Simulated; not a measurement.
**GaHCl₂: molecular dynamics (part 1 of 2)**

System: GaHCl₂.
Method: RKS r2SCAN/def2-SVP.

It belongs to a series of runs on one base structure; here: dynamics from the last frame of an earlier run.

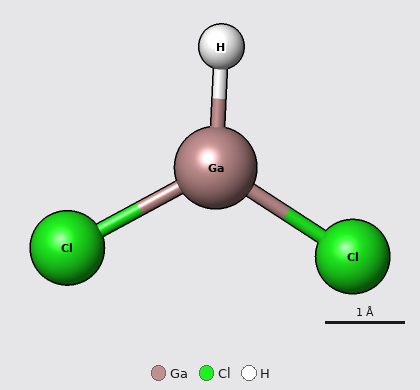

The starting structure (ball-and-stick view, seen on its broad side). Sticks mark near contacts. Bond lengths as drawn: Cl–Ga 2.11 to 2.16 Å and Ga–H 1.56 Å.

## Input file
```yaml
crystal:
  periodic: [false, false, false]
  atoms:
    - { symbol: Ga, position_ang: [0.006234, -0.037424, -0.022898] }
    - { symbol: Cl, position_ang: [-0.044411, 0.067352, 2.13293] }
    - { symbol: Cl, position_ang: [1.894872, -0.045067, -0.969703] }
    - { symbol: H, position_ang: [-1.301337, -0.215562, -0.851957] }
basis:
  gaussian: { orbitals: def2-SVP }
hamiltonian:
  xc: r2scan
md:
  timestep: 0.5
  n_steps: 100
  ensemble: nvt_langevin
  temperature: 1000.0
  initial_velocities: maxwell_boltzmann
  seed: 175784
  friction: 0.01
  temperature_schedule:
    - { n_steps: 25, end_temperature: 1000.0 }
    - { n_steps: 75, end_temperature: 3000.0 }
```

Launched with:
```bash
dft run input.yaml --threads 1 --pin off --max-ram 2048MiB --backend cpu --events-out ev --progress --plain --runs-dir out
```

## The program's output
```
Engine: dft, aarch64-unknown-linux-gnu
Functional definition: r2SCAN
  parameter k0 = 0.174
  parameter k1 = 0.065
  parameter a1 = 4.9479
  exchange = r2scan_x(k0 = k0, k1 = k1, a1 = a1)
  correlation = r2scan_c
803 factors; their error is unknown
mean field evaluation 1: about -77425.1236 eV, gradient 2.7e1 eV
mean field evaluation 2: about -77423.7365 eV, gradient 4.1e1 eV
mean field evaluation 4: about -77426.2813 eV, gradient 8.2e-1 eV
mean field evaluation 8: about -77426.2334 eV, gradient 1.8e-2 eV
mean field -77426.23343567 eV, -2845.3615973749 hartree, gradient 4.9e-6 eV, S^2 0.000000; 0 other end points of the search recorded, 0 dependent functions left out
the calculation of the forces begins
reference -77426.23344519 eV, -2845.3615977248 hartree; 33, 33 occupied and 40, 40 virtual orbitals, 803 factors
md step     0: t =     0.00 fs  T =   750.0 K (target 1000.0 K)  F+E_penalty+E_count = -77426.23343567 eV  E_kin = 0.387780 eV  (26 SCF iters)
these checks for a lower state are left out or cut short: starts, cluster_reference, orbital_swaps, neighbouring_geometries, increment
803 factors; their error is unknown
mean field evaluation 16: about -77426.2828 eV, gradient 7.6e-1 eV
mean field -77426.23322256 eV, -2845.3615895434 hartree, gradient 2.6e-5 eV, S^2 0.000000; 0 other end points of the search recorded, 0 dependent functions left out
the calculation of the forces begins
reference -77426.23323209 eV, -2845.3615898935 hartree; 33, 33 occupied and 40, 40 virtual orbitals, 803 factors
md step     1: t =     0.50 fs  T =   755.1 K (target 1000.0 K)  F+E_penalty+E_count = -77426.23322256 eV  E_kin = 0.390395 eV  (28 SCF iters)
[... from here on the SCF iterations and repeated set-up lines of each step are left out, up to the last step ...]
md step     2: t =     1.00 fs  T =   765.1 K (target 1000.0 K)  F+E_penalty+E_count = -77426.23016256 eV  E_kin = 0.395580 eV  (28 SCF iters)
md step     3: t =     1.50 fs  T =   786.9 K (target 1000.0 K)  F+E_penalty+E_count = -77426.22450165 eV  E_kin = 0.406876 eV  (28 SCF iters)
md step     4: t =     2.00 fs  T =   779.9 K (target 1000.0 K)  F+E_penalty+E_count = -77426.21709929 eV  E_kin = 0.403264 eV  (28 SCF iters)
md step     5: t =     2.50 fs  T =   653.4 K (target 1000.0 K)  F+E_penalty+E_count = -77426.20894403 eV  E_kin = 0.337826 eV  (28 SCF iters)
md step     6: t =     3.00 fs  T =   649.4 K (target 1000.0 K)  F+E_penalty+E_count = -77426.20029515 eV  E_kin = 0.335748 eV  (28 SCF iters)
md step     7: t =     3.50 fs  T =   671.3 K (target 1000.0 K)  F+E_penalty+E_count = -77426.19044028 eV  E_kin = 0.347099 eV  (28 SCF iters)
md step     8: t =     4.00 fs  T =   640.9 K (target 1000.0 K)  F+E_penalty+E_count = -77426.17992227 eV  E_kin = 0.331389 eV  (28 SCF iters)
md step     9: t =     4.50 fs  T =   572.8 K (target 1000.0 K)  F+E_penalty+E_count = -77426.16976336 eV  E_kin = 0.296164 eV  (28 SCF iters)
md step    10: t =     5.00 fs  T =   511.6 K (target 1000.0 K)  F+E_penalty+E_count = -77426.15966748 eV  E_kin = 0.264507 eV  (29 SCF iters)
md step    11: t =     5.50 fs  T =   418.1 K (target 1000.0 K)  F+E_penalty+E_count = -77426.14932908 eV  E_kin = 0.216172 eV  (29 SCF iters)
md step    12: t =     6.00 fs  T =   468.1 K (target 1000.0 K)  F+E_penalty+E_count = -77426.13822746 eV  E_kin = 0.242007 eV  (29 SCF iters)
md step    13: t =     6.50 fs  T =   480.5 K (target 1000.0 K)  F+E_penalty+E_count = -77426.12555295 eV  E_kin = 0.248415 eV  (29 SCF iters)
md step    14: t =     7.00 fs  T =   489.0 K (target 1000.0 K)  F+E_penalty+E_count = -77426.11180862 eV  E_kin = 0.252841 eV  (29 SCF iters)
md step    15: t =     7.50 fs  T =   428.7 K (target 1000.0 K)  F+E_penalty+E_count = -77426.09812099 eV  E_kin = 0.221666 eV  (29 SCF iters)
md step    16: t =     8.00 fs  T =   435.9 K (target 1000.0 K)  F+E_penalty+E_count = -77426.08461223 eV  E_kin = 0.225371 eV  (28 SCF iters)
md step    17: t =     8.50 fs  T =   384.5 K (target 1000.0 K)  F+E_penalty+E_count = -77426.07161749 eV  E_kin = 0.198788 eV  (29 SCF iters)
md step    18: t =     9.00 fs  T =   396.7 K (target 1000.0 K)  F+E_penalty+E_count = -77426.05992871 eV  E_kin = 0.205099 eV  (27 SCF iters)
md step    19: t =     9.50 fs  T =   410.3 K (target 1000.0 K)  F+E_penalty+E_count = -77426.04835930 eV  E_kin = 0.212133 eV  (29 SCF iters)
md step    20: t =    10.00 fs  T =   371.8 K (target 1000.0 K)  F+E_penalty+E_count = -77426.03648632 eV  E_kin = 0.192211 eV  (29 SCF iters)
md step    21: t =    10.50 fs  T =   304.3 K (target 1000.0 K)  F+E_penalty+E_count = -77426.02663725 eV  E_kin = 0.157320 eV  (29 SCF iters)
md step    22: t =    11.00 fs  T =   323.1 K (target 1000.0 K)  F+E_penalty+E_count = -77426.01935834 eV  E_kin = 0.167036 eV  (29 SCF iters)
md step    23: t =    11.50 fs  T =   362.6 K (target 1000.0 K)  F+E_penalty+E_count = -77426.01361211 eV  E_kin = 0.187473 eV  (29 SCF iters)
md step    24: t =    12.00 fs  T =   338.9 K (target 1000.0 K)  F+E_penalty+E_count = -77426.00888928 eV  E_kin = 0.175200 eV  (29 SCF iters)
md step    25: t =    12.50 fs  T =   317.1 K (target 1000.0 K)  F+E_penalty+E_count = -77426.00440857 eV  E_kin = 0.163940 eV  (29 SCF iters)
md step    26: t =    13.00 fs  T =   294.1 K (target 1013.3 K)  F+E_penalty+E_count = -77426.00000164 eV  E_kin = 0.152053 eV  (29 SCF iters)
md step    27: t =    13.50 fs  T =   294.2 K (target 1040.0 K)  F+E_penalty+E_count = -77425.99461665 eV  E_kin = 0.152094 eV  (28 SCF iters)
md step    28: t =    14.00 fs  T =   280.4 K (target 1066.7 K)  F+E_penalty+E_count = -77425.98907324 eV  E_kin = 0.144994 eV  (28 SCF iters)
md step    29: t =    14.50 fs  T =   297.7 K (target 1093.3 K)  F+E_penalty+E_count = -77425.98669077 eV  E_kin = 0.153898 eV  (29 SCF iters)
md step    30: t =    15.00 fs  T =   365.6 K (target 1120.0 K)  F+E_penalty+E_count = -77425.98854848 eV  E_kin = 0.189037 eV  (29 SCF iters)
md step    31: t =    15.50 fs  T =   446.2 K (target 1146.7 K)  F+E_penalty+E_count = -77425.99591227 eV  E_kin = 0.230707 eV  (29 SCF iters)
md step    32: t =    16.00 fs  T =   480.7 K (target 1173.3 K)  F+E_penalty+E_count = -77426.00749523 eV  E_kin = 0.248559 eV  (29 SCF iters)
md step    33: t =    16.50 fs  T =   533.3 K (target 1200.0 K)  F+E_penalty+E_count = -77426.02276723 eV  E_kin = 0.275748 eV  (28 SCF iters)
md step    34: t =    17.00 fs  T =   622.5 K (target 1226.7 K)  F+E_penalty+E_count = -77426.04127355 eV  E_kin = 0.321850 eV  (28 SCF iters)
md step    35: t =    17.50 fs  T =   653.1 K (target 1253.3 K)  F+E_penalty+E_count = -77426.05813251 eV  E_kin = 0.337692 eV  (28 SCF iters)
md step    36: t =    18.00 fs  T =   739.2 K (target 1280.0 K)  F+E_penalty+E_count = -77426.07164154 eV  E_kin = 0.382213 eV  (28 SCF iters)
md step    37: t =    18.50 fs  T =   793.0 K (target 1306.7 K)  F+E_penalty+E_count = -77426.08225318 eV  E_kin = 0.409992 eV  (27 SCF iters)
md step    38: t =    19.00 fs  T =   787.4 K (target 1333.3 K)  F+E_penalty+E_count = -77426.08920715 eV  E_kin = 0.407104 eV  (28 SCF iters)
md step    39: t =    19.50 fs  T =   842.6 K (target 1360.0 K)  F+E_penalty+E_count = -77426.09113950 eV  E_kin = 0.435668 eV  (28 SCF iters)
md step    40: t =    20.00 fs  T =   722.7 K (target 1386.7 K)  F+E_penalty+E_count = -77426.08892162 eV  E_kin = 0.373663 eV  (28 SCF iters)
md step    41: t =    20.50 fs  T =   715.5 K (target 1413.3 K)  F+E_penalty+E_count = -77426.08668386 eV  E_kin = 0.369924 eV  (28 SCF iters)
md step    42: t =    21.00 fs  T =   638.6 K (target 1440.0 K)  F+E_penalty+E_count = -77426.08743602 eV  E_kin = 0.330194 eV  (28 SCF iters)
md step    43: t =    21.50 fs  T =   619.5 K (target 1466.7 K)  F+E_penalty+E_count = -77426.09002451 eV  E_kin = 0.320324 eV  (28 SCF iters)
md step    44: t =    22.00 fs  T =   599.9 K (target 1493.3 K)  F+E_penalty+E_count = -77426.09328597 eV  E_kin = 0.310179 eV  (28 SCF iters)
md step    45: t =    22.50 fs  T =   619.7 K (target 1520.0 K)  F+E_penalty+E_count = -77426.09748435 eV  E_kin = 0.320411 eV  (28 SCF iters)
md step    46: t =    23.00 fs  T =   595.0 K (target 1546.7 K)  F+E_penalty+E_count = -77426.10327128 eV  E_kin = 0.307624 eV  (28 SCF iters)
md step    47: t =    23.50 fs  T =   571.8 K (target 1573.3 K)  F+E_penalty+E_count = -77426.11219266 eV  E_kin = 0.295625 eV  (28 SCF iters)
md step    48: t =    24.00 fs  T =   669.1 K (target 1600.0 K)  F+E_penalty+E_count = -77426.12374833 eV  E_kin = 0.345951 eV  (29 SCF iters)
md step    49: t =    24.50 fs  T =   626.8 K (target 1626.7 K)  F+E_penalty+E_count = -77426.13584848 eV  E_kin = 0.324071 eV  (29 SCF iters)
md step    50: t =    25.00 fs  T =   578.3 K (target 1653.3 K)  F+E_penalty+E_count = -77426.14776324 eV  E_kin = 0.298988 eV  (29 SCF iters)
md step    51: t =    25.50 fs  T =   686.6 K (target 1680.0 K)  F+E_penalty+E_count = -77426.15732274 eV  E_kin = 0.354994 eV  (29 SCF iters)
md step    52: t =    26.00 fs  T =   790.1 K (target 1706.7 K)  F+E_penalty+E_count = -77426.16437838 eV  E_kin = 0.408497 eV  (28 SCF iters)
md step    53: t =    26.50 fs  T =   952.2 K (target 1733.3 K)  F+E_penalty+E_count = -77426.17044151 eV  E_kin = 0.492344 eV  (28 SCF iters)
md step    54: t =    27.00 fs  T =   870.7 K (target 1760.0 K)  F+E_penalty+E_count = -77426.17503357 eV  E_kin = 0.450163 eV  (28 SCF iters)
md step    55: t =    27.50 fs  T =   825.8 K (target 1786.7 K)  F+E_penalty+E_count = -77426.17747725 eV  E_kin = 0.426980 eV  (28 SCF iters)
md step    56: t =    28.00 fs  T =   722.5 K (target 1813.3 K)  F+E_penalty+E_count = -77426.17855077 eV  E_kin = 0.373558 eV  (28 SCF iters)
md step    57: t =    28.50 fs  T =   704.0 K (target 1840.0 K)  F+E_penalty+E_count = -77426.17836106 eV  E_kin = 0.363996 eV  (27 SCF iters)
md step    58: t =    29.00 fs  T =   674.8 K (target 1866.7 K)  F+E_penalty+E_count = -77426.17596812 eV  E_kin = 0.348914 eV  (28 SCF iters)
md step    59: t =    29.50 fs  T =   679.5 K (target 1893.3 K)  F+E_penalty+E_count = -77426.17207116 eV  E_kin = 0.351303 eV  (28 SCF iters)
md step    60: t =    30.00 fs  T =   620.0 K (target 1920.0 K)  F+E_penalty+E_count = -77426.16791279 eV  E_kin = 0.320542 eV  (28 SCF iters)
md step    61: t =    30.50 fs  T =   565.5 K (target 1946.7 K)  F+E_penalty+E_count = -77426.16429167 eV  E_kin = 0.292372 eV  (29 SCF iters)
md step    62: t =    31.00 fs  T =   608.3 K (target 1973.3 K)  F+E_penalty+E_count = -77426.16005814 eV  E_kin = 0.314536 eV  (29 SCF iters)
md step    63: t =    31.50 fs  T =   715.7 K (target 2000.0 K)  F+E_penalty+E_count = -77426.15489056 eV  E_kin = 0.370033 eV  (28 SCF iters)
md step    64: t =    32.00 fs  T =   660.1 K (target 2026.7 K)  F+E_penalty+E_count = -77426.14908886 eV  E_kin = 0.341324 eV  (28 SCF iters)
md step    65: t =    32.50 fs  T =   626.3 K (target 2053.3 K)  F+E_penalty+E_count = -77426.14205370 eV  E_kin = 0.323838 eV  (28 SCF iters)
md step    66: t =    33.00 fs  T =   544.1 K (target 2080.0 K)  F+E_penalty+E_count = -77426.13453697 eV  E_kin = 0.281311 eV  (29 SCF iters)
md step    67: t =    33.50 fs  T =   608.4 K (target 2106.7 K)  F+E_penalty+E_count = -77426.12671119 eV  E_kin = 0.314550 eV  (29 SCF iters)
md step    68: t =    34.00 fs  T =   685.4 K (target 2133.3 K)  F+E_penalty+E_count = -77426.11874841 eV  E_kin = 0.354368 eV  (29 SCF iters)
md step    69: t =    34.50 fs  T =   719.0 K (target 2160.0 K)  F+E_penalty+E_count = -77426.11108536 eV  E_kin = 0.371760 eV  (29 SCF iters)
md step    70: t =    35.00 fs  T =   590.2 K (target 2186.7 K)  F+E_penalty+E_count = -77426.10387695 eV  E_kin = 0.305135 eV  (29 SCF iters)
md step    71: t =    35.50 fs  T =   629.7 K (target 2213.3 K)  F+E_penalty+E_count = -77426.09773233 eV  E_kin = 0.325573 eV  (28 SCF iters)
md step    72: t =    36.00 fs  T =   616.7 K (target 2240.0 K)  F+E_penalty+E_count = -77426.09257176 eV  E_kin = 0.318852 eV  (29 SCF iters)
md step    73: t =    36.50 fs  T =   537.9 K (target 2266.7 K)  F+E_penalty+E_count = -77426.08813661 eV  E_kin = 0.278094 eV  (29 SCF iters)
md step    74: t =    37.00 fs  T =   602.7 K (target 2293.3 K)  F+E_penalty+E_count = -77426.08407782 eV  E_kin = 0.311615 eV  (29 SCF iters)
md step    75: t =    37.50 fs  T =   675.4 K (target 2320.0 K)  F+E_penalty+E_count = -77426.08023643 eV  E_kin = 0.349193 eV  (28 SCF iters)
md step    76: t =    38.00 fs  T =   686.2 K (target 2346.7 K)  F+E_penalty+E_count = -77426.07585199 eV  E_kin = 0.354782 eV  (27 SCF iters)
md step    77: t =    38.50 fs  T =   611.8 K (target 2373.3 K)  F+E_penalty+E_count = -77426.07152810 eV  E_kin = 0.316304 eV  (29 SCF iters)
md step    78: t =    39.00 fs  T =   649.9 K (target 2400.0 K)  F+E_penalty+E_count = -77426.06752644 eV  E_kin = 0.336027 eV  (29 SCF iters)
md step    79: t =    39.50 fs  T =   660.5 K (target 2426.7 K)  F+E_penalty+E_count = -77426.06289873 eV  E_kin = 0.341500 eV  (29 SCF iters)
md step    80: t =    40.00 fs  T =   623.5 K (target 2453.3 K)  F+E_penalty+E_count = -77426.05756064 eV  E_kin = 0.322355 eV  (29 SCF iters)
md step    81: t =    40.50 fs  T =   655.9 K (target 2480.0 K)  F+E_penalty+E_count = -77426.05227489 eV  E_kin = 0.339124 eV  (29 SCF iters)
md step    82: t =    41.00 fs  T =   739.1 K (target 2506.7 K)  F+E_penalty+E_count = -77426.04671734 eV  E_kin = 0.382164 eV  (29 SCF iters)
md step    83: t =    41.50 fs  T =   736.2 K (target 2533.3 K)  F+E_penalty+E_count = -77426.04019224 eV  E_kin = 0.380641 eV  (29 SCF iters)
md step    84: t =    42.00 fs  T =   696.7 K (target 2560.0 K)  F+E_penalty+E_count = -77426.03383702 eV  E_kin = 0.360222 eV  (29 SCF iters)
md step    85: t =    42.50 fs  T =   618.4 K (target 2586.7 K)  F+E_penalty+E_count = -77426.02733959 eV  E_kin = 0.319722 eV  (29 SCF iters)
md step    86: t =    43.00 fs  T =   645.7 K (target 2613.3 K)  F+E_penalty+E_count = -77426.02097567 eV  E_kin = 0.333873 eV  (29 SCF iters)
md step    87: t =    43.50 fs  T =   771.7 K (target 2640.0 K)  F+E_penalty+E_count = -77426.01572018 eV  E_kin = 0.399021 eV  (29 SCF iters)
md step    88: t =    44.00 fs  T =   807.7 K (target 2666.7 K)  F+E_penalty+E_count = -77426.01111944 eV  E_kin = 0.417631 eV  (29 SCF iters)
md step    89: t =    44.50 fs  T =   868.6 K (target 2693.3 K)  F+E_penalty+E_count = -77426.00587015 eV  E_kin = 0.449107 eV  (29 SCF iters)
md step    90: t =    45.00 fs  T =   901.6 K (target 2720.0 K)  F+E_penalty+E_count = -77425.99934988 eV  E_kin = 0.466186 eV  (29 SCF iters)
md step    91: t =    45.50 fs  T =   817.7 K (target 2746.7 K)  F+E_penalty+E_count = -77425.99289036 eV  E_kin = 0.422781 eV  (29 SCF iters)
md step    92: t =    46.00 fs  T =  1037.1 K (target 2773.3 K)  F+E_penalty+E_count = -77425.98602235 eV  E_kin = 0.536222 eV  (29 SCF iters)
md step    93: t =    46.50 fs  T =  1179.1 K (target 2800.0 K)  F+E_penalty+E_count = -77425.97818674 eV  E_kin = 0.609654 eV  (28 SCF iters)
md step    94: t =    47.00 fs  T =  1121.5 K (target 2826.7 K)  F+E_penalty+E_count = -77425.97231453 eV  E_kin = 0.579859 eV  (26 SCF iters)
```

Cost: the r2SCAN/def2-SVP dynamics run behind this (4 atoms in its input) took 6.7 min on one thread of Arm Neoverse V2, with a peak memory of 0.13 GiB. The host was shared with other jobs. The program was a development build.
